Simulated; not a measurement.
```xyz
19

Si   -0.8062    0.2477   -0.4114
Si    3.0868   -0.3045    2.2794
Si   -0.9499    1.8269   -2.1338
Si   -2.9107   -0.6110    0.1496
C     0.4108   -1.1121   -0.8182
H     2.7109    0.8106    3.1820
Cl   -0.1174    1.2687    1.2709
H     3.2414    0.1986    0.8915
H     2.0404   -1.3569    2.3135
H     4.3768   -0.8901    2.7287
H    -1.8846    2.9174   -1.7511
H     0.3923    2.4059   -2.4123
H    -1.4561    1.1732   -3.3729
H    -3.4809   -1.3431   -1.0157
H    -2.7912   -1.5535    1.2948
H    -3.8327    0.4949    0.5187
H     0.5007   -1.8127    0.0146
H     0.0707   -1.6629   -1.6996
H     1.3987   -0.6972   -1.0288
```

The product side of a reaction path; geometry: PBE0-D4/def2-TZVP.

Method: RKS PBE0-D4/def2-TZVPP.

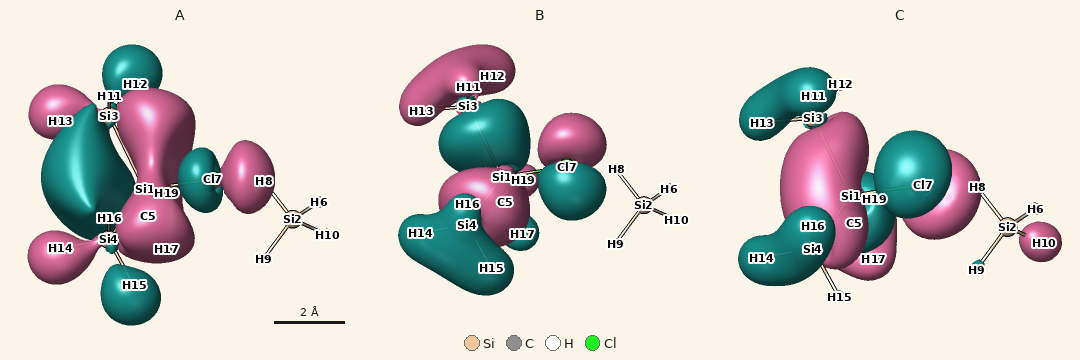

CH₉ClSi₃···SiH₄. Three frontier orbitals at ±0.06 Å⁻³ᐟ² (teal and pink are the two phases), in no order.

Q: Order the three orbitals by energy and name them.

A: C is the HOMO−1 (−8.38 eV). Its weight (Hirshfeld) is mainly on Cl7 (about 30 %), Si1 (about 20 %), C5 (about 20 %), Si3 (about 10 %) and Si4 (about 10 %). B is the HOMO (−7.61 eV). By Hirshfeld shares it lies mainly on Si1 (about 25 %), Si3 (about 20 %), Si4 (about 20 %) and Cl7 (about 20 %). A is the LUMO (−0.64 eV). By Hirshfeld shares it lies mainly on Si1 (about 30 %), Si3 (about 20 %), Si4 (about 20 %) and Cl7 (about 15 %).

Q: What is the HOMO–LUMO gap?

A: 6.97 eV between the orbital energies.

Run time: the PBE0-D4/def2-TZVPP run behind this (19 atoms in its input) took 8.1 s on one NVIDIA H100 GPU, with 4 threads of AMD EPYC 7R13. Launch command: `dft run in.yaml --threads 4 --pin off --events-out ev --progress --plain --max-ram 66560MiB --backend cuda --devices 0, --max-vram 37GiB`. The host and GPU were shared, and the program was a development build.
